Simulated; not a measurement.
# Cl2FH3HfOSi: molecular dynamics, part 2 of 2

The plan is to follow the molecule's vibrations and see whether its bonds hold. The start is relaxed first. Runs: 166 steps of 0.5 fs under a Langevin thermostat at 1000 K; 166 steps of 0.5 fs at constant energy, with velocities drawn for 50 K; 166 steps of 1 fs at constant energy, with velocities drawn for 2000 K.

RKS PBE/def2-SVP. Earlier steps stand in the parts before.

### Step 9. Frames and traces

The trajectory, every 12 steps (energies from step 0):

| time (fs) | T (K) | potential energy change (meV/atom) | total energy change (meV/atom) |
| --- | --- | --- | --- |
| 0.0 | 50 | 0.0 | 0.00 |
| 6.0 | 143 | -9.3 | -0.02 |
| 12.0 | 217 | -16.8 | -0.03 |
| 18.0 | 229 | -18.0 | -0.03 |
| 24.0 | 251 | -20.3 | -0.03 |
| 30.0 | 248 | -19.9 | -0.01 |
| 36.0 | 312 | -26.4 | -0.03 |
| 42.0 | 256 | -20.8 | -0.04 |
| 48.0 | 122 | -7.2 | -0.02 |
| 54.0 | 203 | -15.4 | -0.02 |
| 60.0 | 323 | -27.5 | -0.02 |
| 66.0 | 291 | -24.2 | -0.02 |
| 72.0 | 267 | -21.8 | -0.04 |
| 78.0 | 213 | -16.4 | -0.03 |
| 83.0 | 156 | -10.7 | 0.00 |

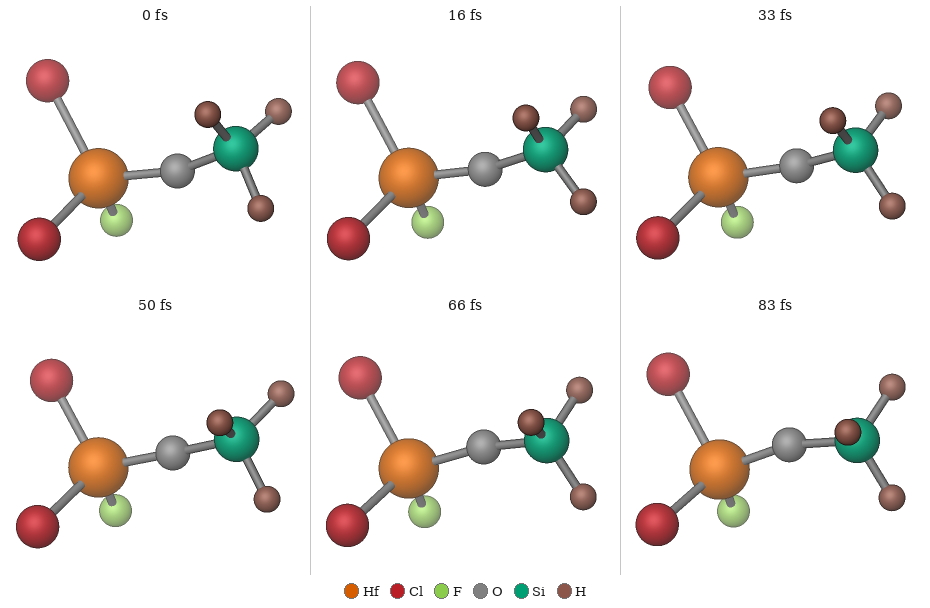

Six frames of the run, seen from a chosen angle. Sticks join atoms within a bonding distance in each frame.

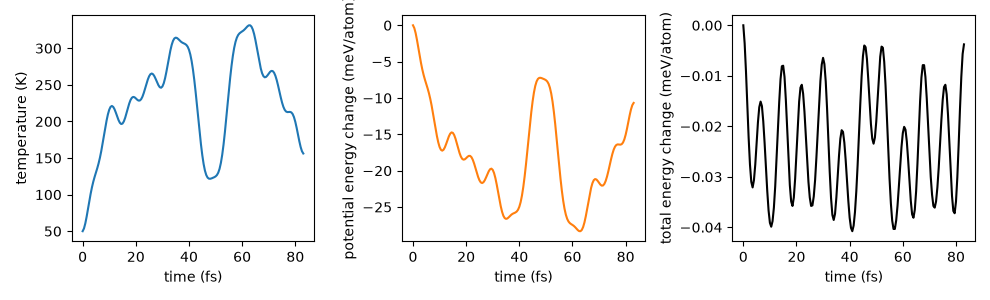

Traces against time; each panel has its own scale.

### Step 10. Frames from the trajectory

Extended XYZ, with forces in eV/Å:

```xyz
9
time_fs=10.5 T=220 dE=-0.1541
Hf    0.065    0.168    0.190    1.014    0.778    1.040
Cl    0.810    0.938    2.449   -0.480   -0.532   -1.301
F     1.520   -0.515   -0.836    0.080    0.135    0.047
Cl   -0.936    1.926   -1.013   -0.057    0.019   -0.024
O    -1.109   -1.323    0.201   -0.850   -0.794    0.497
Si   -2.361   -2.444    0.551   -0.092    0.335   -0.167
H    -3.470   -1.718    1.278    0.234   -0.074    0.111
H    -2.959   -2.879   -0.751    0.123   -0.141   -0.080
H    -1.850   -3.626    1.346    0.028    0.275   -0.123
9
time_fs=21.0 T=229 dE=-0.1617
Hf    0.068    0.169    0.200    1.629    0.244   -0.224
Cl    0.786    0.929    2.395   -0.296   -0.342   -0.746
F     1.551   -0.532   -0.863   -0.770    0.532    0.671
Cl   -0.940    1.937   -1.003   -0.015   -0.097    0.068
O    -1.098   -1.333    0.247   -0.996   -0.337    0.012
Si   -2.373   -2.429    0.531    0.967   -1.125    0.377
H    -3.461   -1.817    1.297   -0.452    0.507    0.263
H    -2.946   -3.107   -0.685    0.193    0.315   -0.158
H    -1.738   -3.522    1.396   -0.260    0.303   -0.262
9
time_fs=31.0 T=259 dE=-0.1892
Hf    0.078    0.171    0.208    0.064   -0.895   -1.125
Cl    0.755    0.911    2.324    0.091    0.035    0.301
F     1.546   -0.522   -0.858   -0.505    0.408    0.530
Cl   -0.943    1.945   -0.991    0.065   -0.166    0.137
O    -1.137   -1.355    0.294    0.978    1.601   -0.326
Si   -2.373   -2.432    0.525   -0.698   -0.149    0.463
H    -3.490   -1.711    1.294    0.179   -0.323   -0.452
H    -2.788   -3.079   -0.771   -0.121    0.178    0.089
H    -1.737   -3.417    1.409   -0.053   -0.689    0.384
9
time_fs=41.5 T=271 dE=-0.2001
Hf    0.089    0.169    0.211   -1.161   -0.035   -1.600
Cl    0.726    0.893    2.259    0.573    0.510    1.696
F     1.518   -0.492   -0.827    0.755   -0.224   -0.347
Cl   -0.945    1.950   -0.976    0.052   -0.106    0.087
O    -1.138   -1.301    0.329   -0.335   -0.450    0.404
Si   -2.377   -2.453    0.539   -0.110    0.621   -0.071
H    -3.593   -1.713    1.072    0.237   -0.233    0.056
H    -2.715   -2.927   -0.836   -0.012   -0.281   -0.060
H    -1.955   -3.570    1.469    0.001    0.198   -0.164
9
time_fs=52.0 T=143 dE=-0.0845
Hf    0.094    0.167    0.204   -1.431    0.288   -1.413
Cl    0.713    0.890    2.243    0.675    0.623    1.950
F     1.528   -0.473   -0.813    1.132   -0.454   -0.644
Cl   -0.946    1.950   -0.958    0.007   -0.025    0.004
O    -1.154   -1.268    0.386   -0.788   -1.123    0.527
Si   -2.383   -2.458    0.542    0.438   -0.232   -0.646
H    -3.634   -1.823    0.961   -0.496    0.444    0.369
H    -2.632   -2.973   -0.851    0.124   -0.096    0.064
H    -2.142   -3.656    1.468    0.340    0.575   -0.211
9
time_fs=62.0 T=330 dE=-0.2536
Hf    0.091    0.165    0.190   -0.775   -1.009   -0.647
Cl    0.719    0.904    2.278    0.334    0.279    0.803
F     1.589   -0.475   -0.828   -0.116    0.051    0.127
Cl   -0.946    1.951   -0.940   -0.034    0.032   -0.069
O    -1.205   -1.289    0.469    1.074    1.183   -0.279
Si   -2.393   -2.453    0.525   -0.645   -0.117   -0.062
H    -3.687   -1.800    1.010    0.279   -0.241   -0.296
H    -2.482   -3.112   -0.830   -0.207    0.149    0.053
H    -1.987   -3.498    1.487    0.092   -0.327    0.370
9
time_fs=72.5 T=262 dE=-0.1926
Hf    0.084    0.158    0.172    0.792   -0.693    0.408
Cl    0.734    0.926    2.337   -0.056   -0.138   -0.459
F     1.648   -0.476   -0.838   -1.014    0.320    0.580
Cl   -0.948    1.952   -0.924   -0.131    0.124   -0.183
O    -1.206   -1.253    0.539    0.140    0.489   -0.790
Si   -2.407   -2.462    0.511    0.347    0.326    0.815
H    -3.744   -1.848    0.910    0.306   -0.192   -0.172
H    -2.487   -3.158   -0.808   -0.012    0.047   -0.151
H    -1.857   -3.370    1.574   -0.375   -0.283   -0.048
9
time_fs=83.0 T=156 dE=-0.0961
Hf    0.081    0.148    0.156    1.538    0.753    1.260
Cl    0.748    0.944    2.385   -0.258   -0.394   -1.154
F     1.656   -0.461   -0.819   -0.739    0.103    0.314
Cl   -0.953    1.956   -0.913   -0.143    0.111   -0.225
O    -1.201   -1.193    0.562   -1.332   -1.491   -0.378
Si   -2.402   -2.465    0.519    1.221    0.024    0.402
H    -3.751   -1.940    0.737   -0.531    0.477    0.289
H    -2.482   -3.110   -0.837    0.340    0.006   -0.002
H    -2.042   -3.478    1.620   -0.094    0.411   -0.506
```

Reading of run 2. The temperature starts at 50 K and averages 231 K in the second half, where it ranges from 122 to 331 K; the start was no minimum (force components up to 2.0 eV/Å), and the potential energy that it sheds (18 meV/atom) turns into motion, which in so few atoms is no thermal temperature. The total energy strays from its start by at most 0.04 meV/atom, 0.2 % of the mean kinetic energy, which is good for a step of 0.5 fs. No bond forms or breaks.

### Step 11. Run 3

166 steps of 1 fs at constant energy, with velocities drawn for 2000 K, starting from the last frame of an earlier run, with new velocities.

The input, input.yaml:

```yaml
crystal:
  periodic: [false, false, false]
  atoms:
    - { symbol: Hf, position_ang: [0.08116, 0.148234, 0.155666] }
    - { symbol: Cl, position_ang: [0.748036, 0.943707, 2.38506] }
    - { symbol: F, position_ang: [1.656382, -0.46057, -0.819244] }
    - { symbol: Cl, position_ang: [-0.95322, 1.956506, -0.912807] }
    - { symbol: O, position_ang: [-1.201269, -1.193116, 0.562511] }
    - { symbol: Si, position_ang: [-2.402517, -2.465198, 0.518739] }
    - { symbol: H, position_ang: [-3.750621, -1.940341, 0.73707] }
    - { symbol: H, position_ang: [-2.481986, -3.1099, -0.836786] }
    - { symbol: H, position_ang: [-2.041874, -3.47755, 1.62018] }
basis:
  gaussian: { orbitals: def2-SVP }
hamiltonian:
  xc: pbe
md:
  timestep: 1.0
  n_steps: 166
  ensemble: nve
  temperature: 2000.0
  initial_velocities: maxwell_boltzmann
  seed: 306555
```

Command:

```console
dft run input.yaml --threads 4 --pin off --max-ram 5120MiB --backend cpu --events-out ev --progress --plain --runs-dir out
```

Output (excerpt; [...] marks lines left out):

```text
Warning: RAYON_NUM_THREADS=4 ignored (pool sized by the plan → 4); use --threads N
[...]
Functional definition: PBE
[...]
1365 factors; their error is unknown
[...]
mean field -39019.10726876 eV, -1433.9257440261 hartree, gradient 7.8e-5 eV, S^2 0.000000; 0 other end points of the search recorded, 0 dependent functions left out
[...]
reference -39019.10734373 eV, -1433.9257467813 hartree; 40, 40 occupied and 89, 89 virtual orbitals, 1365 factors
md step     0: t =     0.00 fs  T =  2000.0 K  F+E_penalty+E_count = -39019.10726876 eV  E_kin = 1.809640 eV  conserved = -39017.29762877 eV  (29 SCF iters)
[...]
md step    20: t =    20.00 fs  T =  1282.6 K  F+E_penalty+E_count = -39018.45517009 eV  E_kin = 1.160523 eV  conserved = -39017.29464710 eV  (31 SCF iters)
[...]
md step    40: t =    40.00 fs  T =  1242.1 K  F+E_penalty+E_count = -39018.42016940 eV  E_kin = 1.123906 eV  conserved = -39017.29626343 eV  (31 SCF iters)
[...]
md step    60: t =    60.00 fs  T =  1125.8 K  F+E_penalty+E_count = -39018.31394612 eV  E_kin = 1.018650 eV  conserved = -39017.29529620 eV  (32 SCF iters)
[...]
md step    80: t =    80.00 fs  T =  1090.8 K  F+E_penalty+E_count = -39018.28207894 eV  E_kin = 0.986960 eV  conserved = -39017.29511871 eV  (32 SCF iters)
md step    81: t =    81.00 fs  T =  1035.9 K  F+E_penalty+E_count = -39018.23187142 eV  E_kin = 0.937292 eV  conserved = -39017.29457983 eV  (31 SCF iters)
md step    82: t =    82.00 fs  T =   997.8 K  F+E_penalty+E_count = -39018.19707043 eV  E_kin = 0.902845 eV  conserved = -39017.29422583 eV  (33 SCF iters)
```

### Step 12. The output, continued: dynamics from the last frame of an earlier run

Output, continued (excerpt; [...] marks lines left out):

```text
md step    83: t =    83.00 fs  T =   982.1 K  F+E_penalty+E_count = -39018.18295796 eV  E_kin = 0.888588 eV  conserved = -39017.29437003 eV  (32 SCF iters)
[...]
md step   104: t =   104.00 fs  T =  1267.5 K  F+E_penalty+E_count = -39018.44130419 eV  E_kin = 1.146887 eV  conserved = -39017.29441720 eV  (33 SCF iters)
[...]
md step   125: t =   125.00 fs  T =   902.0 K  F+E_penalty+E_count = -39018.11240075 eV  E_kin = 0.816170 eV  conserved = -39017.29623029 eV  (31 SCF iters)
[...]
md step   146: t =   146.00 fs  T =  1122.9 K  F+E_penalty+E_count = -39018.31250784 eV  E_kin = 1.016055 eV  conserved = -39017.29645251 eV  (31 SCF iters)
[...]
md step   165: t =   165.00 fs  T =   925.5 K  F+E_penalty+E_count = -39018.13148741 eV  E_kin = 0.837375 eV  conserved = -39017.29411270 eV  (31 SCF iters)
[...]
Total energy: -39018.12387365 eV, -1433.8896049225 hartree
Atom 0 at    -0.153868     0.302293     0.267207 Å, force     1.480183    -4.625779    -0.199111 eV/Å
Atom 1 at     1.093083     0.481522     2.152296 Å, force     0.681171     0.714038     1.599464 eV/Å
Atom 2 at     1.210773    -1.004430    -0.526569 Å, force    -2.081919     1.636567     0.695675 eV/Å
Atom 3 at    -0.361373     1.845583    -1.324672 Å, force    -0.393647     2.187293    -1.830436 eV/Å
Atom 4 at    -1.737600    -0.825332     0.641305 Å, force     0.639100    -0.391377    -0.850799 eV/Å
Atom 5 at    -1.618405    -2.534605     0.393885 Å, force     1.939839    -0.313345     0.123441 eV/Å
Atom 6 at    -0.428459    -3.047545     1.303090 Å, force    -0.758738     0.418990    -0.683085 eV/Å
Atom 7 at    -2.791303    -3.184292     0.905411 Å, force    -1.222178    -0.392052     0.327818 eV/Å
Atom 8 at    -1.323421    -3.072809    -1.056024 Å, force    -0.283809     0.765665     0.817034 eV/Å
Dipole moment:    -0.399532     0.163322     0.034273 e Å
```

Run time: 5.7 min. Hardware: 4 threads of Arm Neoverse V1, shared host; peak memory 0.21 GiB.

### Step 13. The trajectory

The trajectory, every 9 steps (energies from step 0):

| time (fs) | T (K) | potential energy change (meV/atom) | total energy change (meV/atom) |
| --- | --- | --- | --- |
| 0.0 | 2000 | 0.0 | 0.00 |
| 9.0 | 1303 | 70.2 | 0.13 |
| 18.0 | 1258 | 74.8 | 0.24 |
| 27.0 | 1320 | 68.8 | 0.37 |
| 36.0 | 1171 | 83.8 | 0.37 |
| 45.0 | 1436 | 57.0 | 0.27 |
| 54.0 | 1636 | 36.6 | 0.05 |
| 63.0 | 965 | 104.4 | 0.33 |
| 72.0 | 1180 | 82.6 | 0.18 |
| 81.0 | 1036 | 97.3 | 0.34 |
| 90.0 | 1163 | 84.5 | 0.33 |
| 99.0 | 1400 | 60.5 | 0.19 |
| 108.0 | 1154 | 85.2 | 0.06 |
| 117.0 | 689 | 131.9 | 0.17 |
| 126.0 | 896 | 111.2 | 0.27 |
| 135.0 | 743 | 126.9 | 0.48 |
| 144.0 | 971 | 103.7 | 0.30 |
| 153.0 | 1214 | 79.2 | 0.09 |
| 162.0 | 1036 | 96.9 | 0.06 |
| 166.0 | 917 | 109.3 | 0.38 |

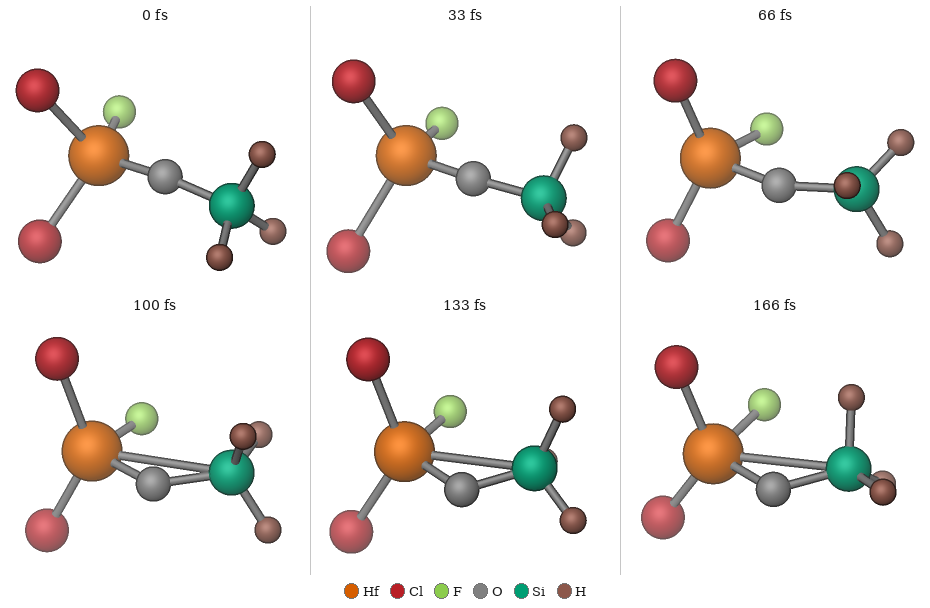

Six frames of the run, seen from a chosen angle. Sticks join atoms within a bonding distance in each frame.

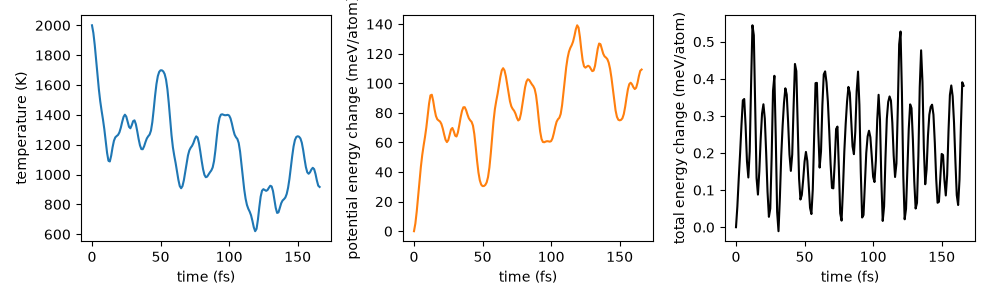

Traces against time; each panel has its own scale.

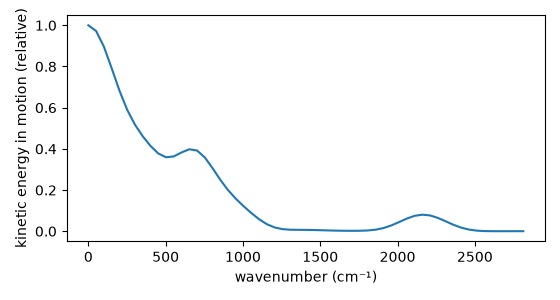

Power spectrum of the mass-weighted velocities; a run of 166 fs resolves no finer than about 400 cm⁻¹.

### Step 14. Frames from the trajectory

Positions (Å) and forces (eV/Å):

```xyz
9
time_fs=21.0 T=1313 dE=0.6242
Hf    0.061    0.172    0.195    1.252    1.039   -0.430
Cl    0.827    0.839    2.535   -0.553   -0.486   -1.980
F     1.536   -0.641   -0.922   -1.799    0.919    1.430
Cl   -0.973    2.080   -1.193    0.857   -1.665    1.254
O    -1.266   -1.166    0.558    0.855    0.391   -0.309
Si   -2.259   -2.526    0.508   -1.006    0.153   -1.178
H    -3.484   -2.034    1.275    0.065   -0.331   -0.571
H    -2.357   -2.978   -1.024   -0.229    0.516    1.302
H    -1.746   -3.688    1.222    0.558   -0.537    0.481
9
time_fs=42.0 T=1268 dE=0.6654
Hf    0.061    0.231    0.234   -3.333    2.597    1.186
Cl    0.848    0.681    2.469   -0.004    0.018   -0.600
F     1.164   -0.715   -0.832    2.544   -1.691   -1.916
Cl   -0.900    2.025   -1.337    0.744   -1.258    1.332
O    -1.245   -1.152    0.500   -0.416    0.879    0.293
Si   -2.152   -2.581    0.498    0.432   -0.572    0.879
H    -3.514   -2.755    1.234    0.944    0.471    0.205
H    -2.643   -2.714   -0.861    0.028   -0.383   -1.070
H    -1.015   -3.501    1.008   -0.940   -0.061   -0.309
9
time_fs=62.0 T=1021 dE=0.8874
Hf    0.016    0.322    0.273    0.243   -3.520   -3.722
Cl    0.871    0.533    2.353    0.901    0.570    1.925
F     1.098   -0.932   -0.918   -0.783    1.748    1.569
Cl   -0.756    1.844   -1.336   -0.182    0.668   -0.010
O    -1.321   -1.037    0.490   -0.007   -0.823   -0.353
Si   -2.009   -2.651    0.459    0.889    0.552   -0.244
H    -2.706   -2.439    1.707   -1.114   -0.374    0.689
H    -2.666   -2.968   -0.847   -0.417    0.490   -0.015
H    -1.225   -3.958    0.589    0.471    0.689    0.161
9
time_fs=83.0 T=982 dE=0.9243
Hf   -0.032    0.344    0.254   -0.428   -3.301    2.236
Cl    0.980    0.438    2.401    0.179    0.457    0.168
F     0.950   -0.875   -0.765    1.144   -0.372   -0.517
Cl   -0.629    1.744   -1.359   -0.884    2.415   -2.024
O    -1.412   -1.014    0.463    0.027    2.125    0.883
Si   -1.863   -2.610    0.468   -2.180   -0.112   -0.971
H    -2.653   -3.260    1.604    0.603    0.416    0.162
H    -3.015   -2.580   -0.612    1.022   -0.472    0.351
H    -0.531   -3.141    0.233    0.518   -1.157   -0.288
9
time_fs=104.0 T=1268 dE=0.6660
Hf   -0.086    0.308    0.269    1.112    0.314    0.158
Cl    1.111    0.396    2.481   -0.770    0.267   -1.365
F     1.031   -0.891   -0.703   -0.130    0.168    0.203
Cl   -0.585    1.873   -1.557    0.150   -0.394    1.003
O    -1.593   -0.817    0.592   -0.094   -1.575   -0.724
Si   -1.734   -2.577    0.408    1.627    0.349    1.620
H    -1.759   -2.975    1.909   -0.322   -0.049   -0.910
H    -2.777   -2.989   -0.491   -1.326    0.037   -0.416
H    -0.557   -3.363   -0.249   -0.246    0.883    0.431
9
time_fs=124.0 T=892 dE=1.0030
Hf   -0.125    0.277    0.297    1.897   -0.052   -1.813
Cl    1.159    0.387    2.419   -0.929    0.227   -1.210
F     1.149   -0.941   -0.665   -1.616    1.430    1.153
Cl   -0.537    1.977   -1.662    0.297   -1.309    1.974
O    -1.715   -0.793    0.602    0.992    0.279    0.028
Si   -1.621   -2.499    0.408   -1.130   -0.035   -0.299
H    -1.407   -3.200    1.684    0.355   -0.112    0.537
H    -3.043   -2.891    0.030    0.496   -0.062   -0.349
H    -0.462   -2.669   -0.541   -0.362   -0.368   -0.022
9
time_fs=145.0 T=1046 dE=0.8655
Hf   -0.131    0.259    0.292   -2.019    4.576   -0.217
Cl    1.115    0.407    2.237    0.246    0.445    0.948
F     1.058   -0.818   -0.475    2.639   -2.879   -2.113
Cl   -0.455    1.946   -1.557    0.130   -0.801    1.255
O    -1.692   -0.784    0.614   -0.582   -0.532    0.230
Si   -1.592   -2.463    0.412   -1.234   -1.108    0.446
H    -0.704   -3.027    1.550   -0.672    0.128   -0.474
H    -3.028   -3.074    0.186    0.987    0.389    0.594
H    -0.934   -2.680   -0.872    0.505   -0.217   -0.670
9
time_fs=166.0 T=917 dE=0.9835
Hf   -0.154    0.302    0.267    1.480   -4.626   -0.199
Cl    1.093    0.481    2.152    0.681    0.714    1.599
F     1.211   -1.004   -0.527   -2.082    1.637    0.696
Cl   -0.361    1.846   -1.325   -0.394    2.187   -1.830
O    -1.738   -0.825    0.641    0.639   -0.391   -0.851
Si   -1.618   -2.535    0.394    1.940   -0.313    0.123
H    -0.428   -3.047    1.303   -0.759    0.419   -0.683
H    -2.791   -3.184    0.905   -1.222   -0.392    0.328
H    -1.323   -3.073   -1.056   -0.284    0.766    0.817
```

Reading of run 3. The temperature starts at 2000 K and averages 1025 K in the second half, where it ranges from 620 to 1404 K. The total energy strays from its start by at most 0.54 meV/atom, 0.5 % of the mean kinetic energy, which is good for a step of 1 fs. No bond forms or breaks.

### Step 15. Results

This closing draws on all 2 parts.

| quantity | value |
| --- | --- |
| relaxation of the start | 13 moves, 0.885 eV lower |
| run 1: length | 166 steps of 0.5 fs |
| run 1: temperature, first and last step | 889 and 763 K |
| run 1: temperature, second half | mean 556 K, from 300 to 763 K |
| run 1: potential energy, second half | +52 meV/atom from this run's first step |
| run 1: bonds formed or broken | 0 |
| run 2: length | 166 steps of 0.5 fs |
| run 2: temperature, first and last step | 50 and 156 K |
| run 2: temperature, second half | mean 231 K, from 122 to 331 K |
| run 2: potential energy, second half | -18 meV/atom from this run's first step |
| run 2: largest change of the total energy | 0.04 meV/atom |
| run 2: bonds formed or broken | 0 |
| run 3: length | 166 steps of 1 fs |
| run 3: temperature, first and last step | 2000 and 917 K |
| run 3: temperature, second half | mean 1025 K, from 620 to 1404 K |
| run 3: potential energy, second half | +98 meV/atom from this run's first step |
| run 3: largest change of the total energy | 0.54 meV/atom |
| run 3: bonds formed or broken | 0 |

Mean temperatures of the second halves: 556 K, 231 K, 1025 K. No bond formed or broke in any run. Averages from a run of 166 fs with 9 atoms are rough. The nuclei move classically, without zero-point motion, which matters most for hydrogen.
